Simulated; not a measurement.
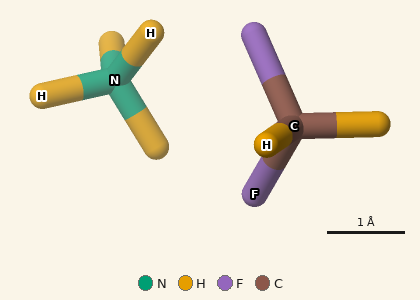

*The structure as given in the input (stick view, seen at a tilt).*

Bond lengths as drawn: C–F 1.36 Å, C–H 1.09 Å and H–N 1.03 Å.

**CH₆F₂N (charge +1): geometry relaxation (part 1 of 2)**

CH₆F₂N, charge +1, computed with RKS revPBE-D4/STO-3G.

It belongs to a series of runs on one base structure; here: start relaxed.

### What the program printed
```
The last accepted step is kept in [file] (removed where the run ends without a failure and the disk answers)
Engine: dft, aarch64-unknown-linux-gnu
Functional definition: revPBE
  parameter kappa = 1.245
  parameter beta = 0.06672455060314922
  exchange = pbe_x(kappa = kappa, mu = beta*pi^2/3)
  correlation = pbe_c(beta = beta)
these checks for a lower state are left out or cut short: stability, starts, cluster_reference, orbital_swaps, neighbouring_geometries, increment
388 factors; integrals over basis functions are off by at most 9.8e-6 eV
mean field evaluation 1: about -7937.2394 eV, gradient 1.9e1 eV
mean field evaluation 2: about -7936.6603 eV, gradient 2.6e1 eV
mean field evaluation 4: about -7938.4960 eV, gradient 4.0e-1 eV
mean field evaluation 8: about -7938.4146 eV, gradient 1.5e-2 eV
mean field -7938.41457399 eV, -291.7313547433 hartree, gradient 3.6e-6 eV, S^2 0.000000; 0 other end points of the search recorded, 0 dependent functions left out
the calculation of the forces begins
reference -7938.41460368 eV, -291.7313558347 hartree; 18, 18 occupied and 8, 8 virtual orbitals, 388 factors
relax step   1: F+E_penalty+E_count = -7938.70843071 eV  Δ(F+E_penalty+E_count) = +0.000e0 eV  max|allowed force component| = 2.825e0 eV/Å  Δτ_max = 0.0000 Å  (12 SCF iters, accepted)
these checks for a lower state are left out or cut short: stability, starts, cluster_reference, orbital_swaps, neighbouring_geometries, increment
388 factors; integrals over basis functions are off by at most 2.7e-5 eV
mean field evaluation 16: about -7939.5757 eV, gradient 3.3e-1 eV
mean field -7939.46727281 eV, -291.7700407114 hartree, gradient 4.7e-6 eV, S^2 0.000000; 0 other end points of the search recorded, 0 dependent functions left out
[... from here on the field's lines of each further geometry are left out, up to the last ...]
relax step   2: F+E_penalty+E_count = -7939.78174513 eV  Δ(F+E_penalty+E_count) = -1.073e0 eV  max|allowed force component| = 2.244e0 eV/Å  Δτ_max = 0.1944 Å  (17 SCF iters, accepted)
relax step   3: F+E_penalty+E_count = -7940.23088946 eV  Δ(F+E_penalty+E_count) = -4.491e-1 eV  max|allowed force component| = 1.231e0 eV/Å  Δτ_max = 0.1945 Å  (17 SCF iters, accepted)
relax step   4: F+E_penalty+E_count = -7940.34603287 eV  Δ(F+E_penalty+E_count) = -1.151e-1 eV  max|allowed force component| = 7.355e-1 eV/Å  Δτ_max = 0.1666 Å  (18 SCF iters, accepted)
relax step   5: F+E_penalty+E_count = -7940.37634450 eV  Δ(F+E_penalty+E_count) = -3.031e-2 eV  max|allowed force component| = 2.712e-1 eV/Å  Δτ_max = 0.0484 Å  (19 SCF iters, accepted)
relax step   6: F+E_penalty+E_count = -7940.38675574 eV  Δ(F+E_penalty+E_count) = -1.041e-2 eV  max|allowed force component| = 1.647e-1 eV/Å  Δτ_max = 0.0685 Å  (19 SCF iters, accepted)
relax step   7: F+E_penalty+E_count = -7940.39462269 eV  Δ(F+E_penalty+E_count) = -7.867e-3 eV  max|allowed force component| = 1.560e-1 eV/Å  Δτ_max = 0.0393 Å  (19 SCF iters, accepted)
relax step   8: F+E_penalty+E_count = -7940.41873652 eV  Δ(F+E_penalty+E_count) = -2.411e-2 eV  max|allowed force component| = 6.049e-1 eV/Å  Δτ_max = 0.1956 Å  (18 SCF iters, accepted)
relax step   9: F+E_penalty+E_count = -7940.42500901 eV  Δ(F+E_penalty+E_count) = -6.272e-3 eV  max|allowed force component| = 6.239e-1 eV/Å  Δτ_max = 0.0532 Å  (19 SCF iters, accepted)
relax step  10: F+E_penalty+E_count = -7940.44177894 eV  Δ(F+E_penalty+E_count) = -1.677e-2 eV  max|allowed force component| = 2.448e-1 eV/Å  Δτ_max = 0.1862 Å  (17 SCF iters, accepted)
relax step  11: F+E_penalty+E_count = -7940.44413494 eV  Δ(F+E_penalty+E_count) = -2.356e-3 eV  max|allowed force component| = 1.710e-1 eV/Å  Δτ_max = 0.0779 Å  (18 SCF iters, accepted)
relax step  12: F+E_penalty+E_count = -7940.44681788 eV  Δ(F+E_penalty+E_count) = -2.683e-3 eV  max|allowed force component| = 5.551e-2 eV/Å  Δτ_max = 0.0256 Å  (19 SCF iters, accepted)
relax step  13: F+E_penalty+E_count = -7940.44709782 eV  Δ(F+E_penalty+E_count) = -2.799e-4 eV  max|allowed force component| = 2.131e-2 eV/Å  Δτ_max = 0.0276 Å  (19 SCF iters, accepted)
relax step  14: F+E_penalty+E_count = -7940.44341756 eV  Δ(F+E_penalty+E_count) = +3.680e-3 eV  max|allowed force component| = 2.174e-1 eV/Å  Δτ_max = 0.1138 Å  (18 SCF iters, rejected (line search))
relax step  15: F+E_penalty+E_count = -7940.44718458 eV  Δ(F+E_penalty+E_count) = -8.676e-5 eV  max|allowed force component| = 1.367e-2 eV/Å  Δτ_max = 0.0147 Å  (20 SCF iters, accepted)
the calculation of the forces begins
reference -7940.13807960 eV, -291.7946924064 hartree; 18, 18 occupied and 8, 8 virtual orbitals, 389 factors
relax step  16: F+E_penalty+E_count = -7940.44728261 eV  Δ(F+E_penalty+E_count) = -9.803e-5 eV  max|allowed force component| = 3.562e-2 eV/Å  Δτ_max = 0.0511 Å  (19 SCF iters, accepted)
these checks for a lower state are left out or cut short: stability, starts, cluster_reference, orbital_swaps, neighbouring_geometries, increment
389 factors; integrals over basis functions are off by at most 2.0e-5 eV
mean field -7940.13796422 eV, -291.7946881662 hartree, gradient 3.2e-6 eV, S^2 0.000000; 0 other end points of the search recorded, 0 dependent functions left out
the calculation of the forces begins
reference -7940.13799431 eV, -291.7946892721 hartree; 18, 18 occupied and 8, 8 virtual orbitals, 389 factors
relax step  17: F+E_penalty+E_count = -7940.44737281 eV  Δ(F+E_penalty+E_count) = -9.020e-5 eV  max|allowed force component| = 8.193e-3 eV/Å  Δτ_max = 0.0053 Å  (12 SCF iters, accepted)
```

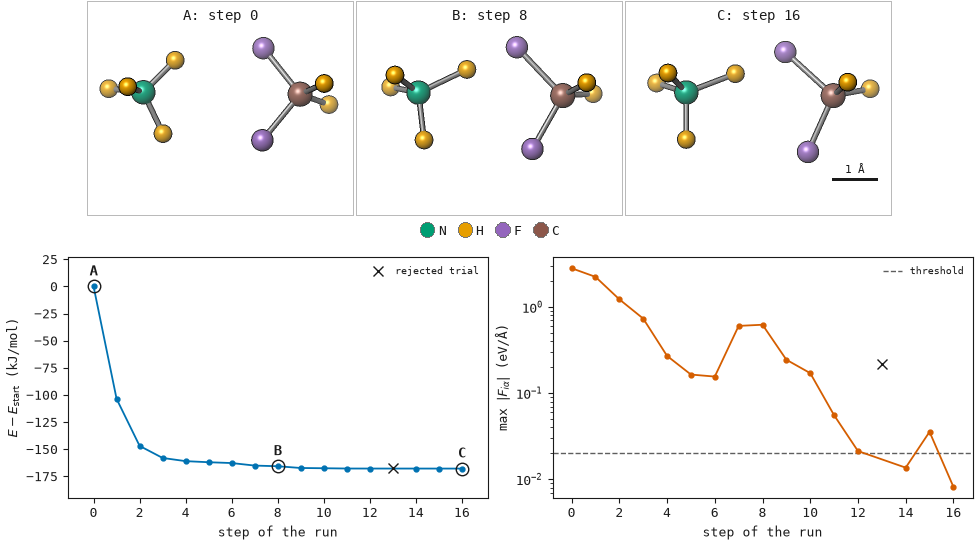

*Frames of the relaxation (ball-and-stick view, seen at a tilt) above the curves, on which the letters mark them (the first geometry is step 0 here and step 1 in the log).*

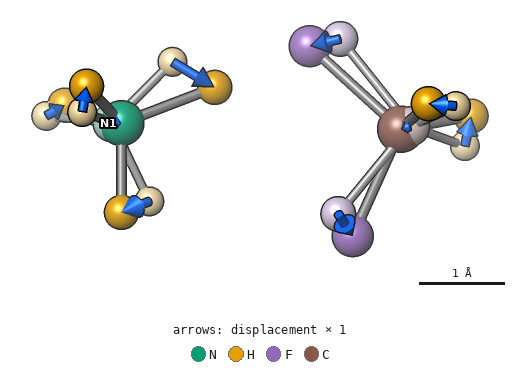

*Start (faint) and end (solid) with the displacements as blue arrows, at true length (ball-and-stick view, seen at a tilt). The two geometries are laid on each other by the best rigid fit.*

H2 moves most after the best rigid fit: 0.58 Å. By element the largest moves are H 0.58 Å, F 0.44 Å, N 0.13 Å, C 0.12 Å. Among the contacts that change: N1–H2 1.034 → 1.203 Å, C7–F8 1.359 → 1.508 Å, C7–H9 1.094 → 1.137 Å, C7–H10 1.095 → 1.135 Å. Among the angles that change: F8–C7–H10 109.7° → 104.7°, F6–C7–H10 109.8° → 113.7°, H2–N1–H4 108.4° → 111.9°. Over 16 geometry steps the energy falls by 167.8 kJ/mol. The largest force component goes from 2.8 to 0.0082 eV/Å. The line search rejected the trial step at point 13 (counted from 0) and went back. (Atoms are counted from 1 in the order of the input.)

```
Total energy: -7940.44740290 eV, -291.8060598281 hartree
Atom 0 at     0.055597     0.095507    -1.599568 Å, force    -0.003547     0.006714    -0.003559 eV/Å
Atom 1 at     0.303266    -0.344254    -0.507951 Å, force     0.001934    -0.002235     0.004968 eV/Å
Atom 2 at     0.869289     0.653567    -1.994192 Å, force    -0.004068    -0.003868     0.001782 eV/Å
Atom 3 at    -0.792789     0.735874    -1.586597 Å, force     0.006288    -0.004321     0.000071 eV/Å
Atom 4 at    -0.150367    -0.686355    -2.289117 Å, force     0.000779     0.001942     0.001723 eV/Å
Atom 5 at    -1.190676     0.547821     1.138193 Å, force    -0.001278     0.000223     0.000542 eV/Å
Atom 6 at    -0.072017    -0.048227     1.693171 Å, force     0.004520    -0.000619     0.008193 eV/Å
Atom 7 at     0.586356    -0.853205     0.600540 Å, force    -0.000843     0.001417    -0.003137 eV/Å
Atom 8 at     0.704914     0.705013     2.042791 Å, force    -0.005585    -0.004908    -0.002899 eV/Å
Atom 9 at    -0.313374    -0.805742     2.502829 Å, force     0.001800     0.005657    -0.007685 eV/Å
Dipole moment:     0.178067     0.136744    -0.958752 e Å
Checks for a lower state left out: stability, starts, cluster_reference, orbital_swaps, neighbouring_geometries, increment
```

### Trajectory as extended XYZ (Å, eV, eV/Å), 17 frames, from step=1 to step=17
```
10
Properties=species:S:1:pos:R:3:forces:R:3 step=1 energy=-7938.70843
N     0.0258    0.0287   -1.7139   -0.0666   0.0709  -0.3164
H     0.5665   -0.4990   -1.0080    1.0909  -1.0956   2.5480
H     0.5830    0.8232   -2.0490    1.0556   1.4986  -0.6801
H    -0.8344    0.3811   -1.2681   -1.5661   0.6806   1.1930
H    -0.2107   -0.5854   -2.5007   -0.4839  -1.1668  -1.5745
F    -0.8325    0.6713    0.9680   -2.7299   2.3379  -2.1353
C    -0.0253   -0.0268    1.8046   -0.2381   0.2606   0.7836
F     0.7426   -0.7735    0.9687    2.7756  -2.6474  -2.8247
H     0.6133    0.6662    2.3604    0.9242   0.9656   1.4835
H    -0.6281   -0.6858    2.4381   -0.7617  -0.9042   1.5228
10
Properties=species:S:1:pos:R:3:forces:R:3 step=2 energy=-7939.78175
N     0.0277    0.0292   -1.6162   -0.1095   0.1617  -0.9526
H     0.5563   -0.4720   -0.8158    0.3435  -0.4264   2.2441
H     0.6165    0.8234   -2.0053    0.0580   0.0808  -0.0775
H    -0.8623    0.4317   -1.1877   -0.1718   0.1483   0.4770
H    -0.2093   -0.6457   -2.4032   -0.0561  -0.0359  -0.0617
F    -0.8985    0.7152    0.8667   -0.5464   0.4026  -0.4523
C    -0.0242   -0.0320    1.6759   -0.7081   0.7031   0.8182
F     0.7787   -0.7978    0.8002    1.0027  -0.8653  -1.8925
H     0.6218    0.6563    2.3075    0.2104   0.0684  -0.0471
H    -0.6066   -0.7084    2.3780   -0.0227  -0.2372  -0.0555
10
Properties=species:S:1:pos:R:3:forces:R:3 step=3 energy=-7940.23089
N     0.0376    0.0208   -1.5435   -0.3619   0.4520  -1.2306
H     0.5226   -0.4416   -0.6266    0.0142  -0.0589   0.9035
H     0.6438    0.8009   -1.9712   -0.3401  -0.4198   0.2143
H    -0.8687    0.4657   -1.1499    0.4033  -0.1383  -0.1608
H    -0.1922   -0.6879   -2.3231    0.0486   0.4255   0.5212
F    -0.9549    0.7502    0.8353    0.4551  -0.4411   0.3176
C    -0.0275   -0.0299    1.5908   -1.2170   1.1244   0.8102
F     0.7764   -0.7774    0.6320    0.6925  -0.6337  -0.0424
H     0.6416    0.6426    2.2462    0.0055  -0.2817  -0.6441
H    -0.5785   -0.7433    2.3101    0.2998  -0.0285  -0.6890
10
Properties=species:S:1:pos:R:3:forces:R:3 step=4 energy=-7940.34603
N     0.0384    0.0433   -1.4983   -0.1313   0.3882  -0.7355
H     0.5273   -0.4048   -0.5346    0.0547  -0.1080  -0.0371
H     0.6864    0.7271   -2.0174   -0.3213  -0.4188   0.2255
H    -0.8016    0.6044   -1.1038    0.3627  -0.3469  -0.1105
H    -0.3035   -0.6971   -2.1995    0.1448   0.4198   0.3890
F    -0.9984    0.6644    0.7598    0.3519  -0.2454   0.5176
C    -0.0501   -0.0317    1.5566   -0.6432   0.3422   0.2694
F     0.8526   -0.7744    0.6487    0.2074  -0.1401  -0.1218
H     0.6057    0.6845    2.1647   -0.2205  -0.1963  -0.1816
H    -0.5566   -0.8157    2.2240    0.1947   0.3053  -0.2150
10
Properties=species:S:1:pos:R:3:forces:R:3 step=5 energy=-7940.37634
N     0.0481    0.0475   -1.5142   -0.0785   0.1885  -0.1831
H     0.5406   -0.4049   -0.5516    0.0766  -0.0955   0.0930
H     0.6962    0.6990   -2.0556   -0.1253  -0.1436   0.0935
H    -0.7629    0.6208   -1.0979    0.1076  -0.1234  -0.1121
H    -0.3331   -0.6864   -2.1873    0.0467   0.1501   0.1415
F    -1.0221    0.6519    0.7944    0.1972  -0.1519   0.0822
C    -0.0623   -0.0329    1.5657   -0.2712   0.1715   0.1041
F     0.8618   -0.7609    0.6461   -0.0325   0.0262  -0.0752
H     0.5787    0.6879    2.1704   -0.0194  -0.0895  -0.0576
H    -0.5448   -0.8222    2.2301    0.0988   0.0677  -0.0864
10
Properties=species:S:1:pos:R:3:forces:R:3 step=6 energy=-7940.38676
N     0.0479    0.0516   -1.5268   -0.0094   0.1033  -0.1518
H     0.5200   -0.3896   -0.5436    0.0644  -0.0799   0.1647
H     0.7094    0.6858   -2.0675   -0.0447  -0.0733   0.0420
H    -0.7704    0.6358   -1.1643   -0.0380   0.0060  -0.0993
H    -0.3206   -0.6921   -2.1914    0.0196   0.0486   0.0502
F    -1.0289    0.6465    0.8267    0.1409  -0.1010   0.1365
C    -0.0663   -0.0318    1.5871   -0.1313   0.0673   0.0065
F     0.8470   -0.7527    0.6408   -0.0178   0.0264  -0.0195
H     0.5884    0.6790    2.1878   -0.0250  -0.0432  -0.0639
H    -0.5263   -0.8326    2.2512    0.0412   0.0458  -0.0653
```

Timing: the revPBE-D4/STO-3G relaxation behind this (10 atoms in its input) took 21 s of wall time on one thread of Arm Neoverse V1, with a peak memory of 0.11 GiB. Launch command: `dft run input.yaml --threads 1 --pin off --max-ram 2048MiB --backend cpu --events-out ev --progress --plain --runs-dir out`. The host was shared, so the time is rough. The program was a development build.
